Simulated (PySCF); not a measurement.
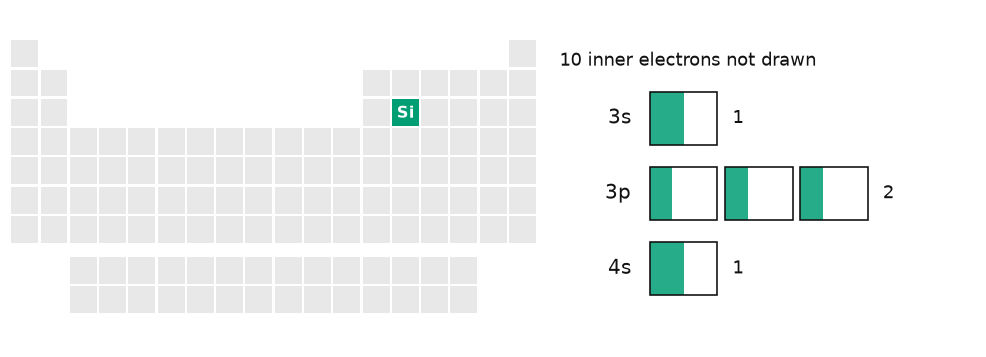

*Left, the place of silicon in the periodic table; right, the outer shells of the nominal configuration: a box for each of the 2l + 1 orbitals, shaded by the share of the shell that is filled, with the electron count at the right.*

**Atomic calculation for Si**

System: Si, configuration 1s2 2s2 2p6 3s1 3p2 4s1, multiplicity 5.
Method: unrestricted CAM-B3LYP, aug-cc-pCVTZ-DK, spin-free X2C-1e, Gaussian nucleus (PySCF).

### The input
```python
from pyscf import gto, scf, dft, mp, cc
import basis_set_exchange as bse
mol = gto.M(atom="Si 0 0 0", charge=0, spin=4, symmetry="D2h",
            basis=gto.basis.parse(bse.get_basis("aug-cc-pCVTZ-DK", elements=["Si"], fmt="nwchem")),
            nucmod="G")
mf = dft.UKS(mol, xc="CAMB3LYP").sfx2c1e()
mf.irrep_nelec = {'Ag': (4, 2), 'B1u': (2, 1), 'B2u': (2, 1), 'B3u': (1, 1)}
mf.kernel()
```

The script is an equivalent of what the driver set up; the driver started from orbitals of its own, so the log can be shorter than this script's would be, and it computed the properties (radii, ⟨L²⟩, response) afterwards. It held the occupations shell by shell, which the script's counts by irreducible representation don't always enforce.

### Output (extracts)
```
damping factor = 0
level_shift factor = 0
DIIS = <class 'pyscf.scf.diis.CDIIS'>
diis_start_cycle = 1
diis_space = 10
diis_damp = 0
SCF conv_tol = 1e-09
SCF conv_tol_grad = None
number electrons alpha = 9  beta = 5
XC functionals = CAMB3LYP
    T. Yanai, D. P. Tew, and N. C. Handy.,  Chem. Phys. Lett. 393, 51 (2004)
cycle= 1 E= -289.608086294164  delta_E= -0.00785  |g|= 0.0116  |ddm|= 0.409
cycle= 2 E= -289.608186556406  delta_E= -0.0001  |g|= 0.00284  |ddm|= 0.118
cycle= 3 E= -289.608212105392  delta_E= -2.55e-05  |g|= 0.00147  |ddm|= 0.0452
cycle= 4 E= -289.60822277459  delta_E= -1.07e-05  |g|= 0.00079  |ddm|= 0.0203
cycle= 5 E= -289.608233146377  delta_E= -1.04e-05  |g|= 0.00035  |ddm|= 0.0262
cycle= 6 E= -289.608235562443  delta_E= -2.42e-06  |g|= 4.8e-05  |ddm|= 0.0151
cycle= 7 E= -289.608235580826  delta_E= -1.84e-08  |g|= 5.36e-06  |ddm|= 0.00248
cycle= 8 E= -289.608235580924  delta_E= -9.81e-11  |g|= 2.96e-07  |ddm|= 0.000294
converged SCF energy = -289.608235580924  <S^2> = 6.0000134  2S+1 = 5.0000054
```

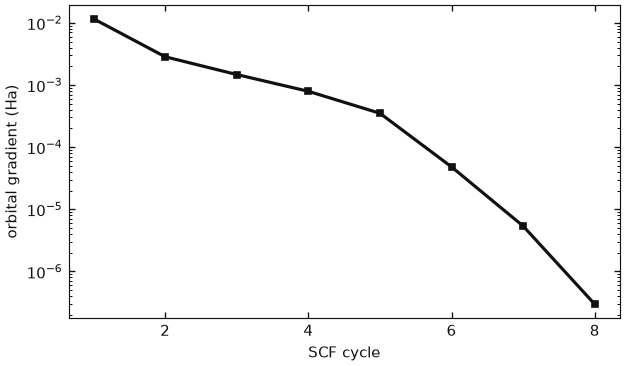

*Convergence: orbital gradient against the SCF cycle.*

The residual falls at every step. It goes from 0.012 to 3.0×10⁻⁷ in 8 steps.

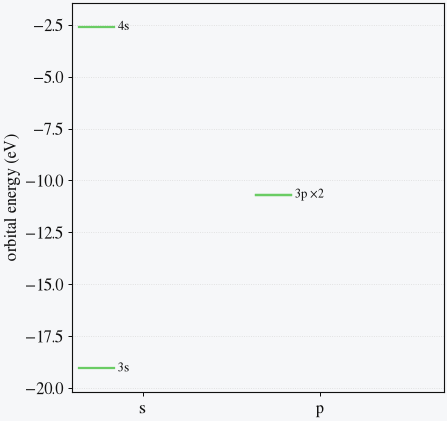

*Orbital energies of the mean field, from the top down to −19.1 eV, by angular momentum, α spin at the left of each column and β at the right; ×n counts the orbitals under one label. Empty levels that the record names by l alone aren't drawn.*

The highest filled orbital is 4s α at −2.60 eV, the lowest empty one s β at −10.4 eV.

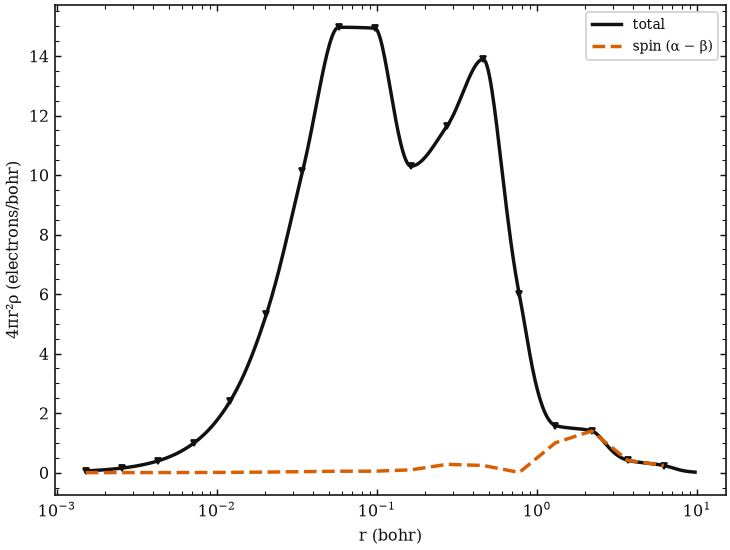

*Spherically averaged radial density 4πr²ρ of the mean field and its spin part; markers are the stored points, which are sparse, and the line is a monotone interpolation between them.*

The largest stored value is 15.0 electrons/bohr at r = 0.057 bohr. Root-mean-square radii of the shells: 1s 0.129, 2p 0.603, 2s 0.620, 3s 2.18, 3p 2.64, 4s 6.03 bohr.

### Summary

- outcome: converged
- total energy: −289.608236 hartree
- ⟨S²⟩: 6.000
- ⟨L²⟩: 2.03
- SCF iterations: 8
- hardware: 1 CPU thread, shared host
- CPU time: 18 s (integrals apart)

### Remarks

The driver held the occupations shell by shell, and empty p levels lie below the filled 4s. This is not the ground configuration of the species. To bear in mind: unstable response matrix: no polarizability.
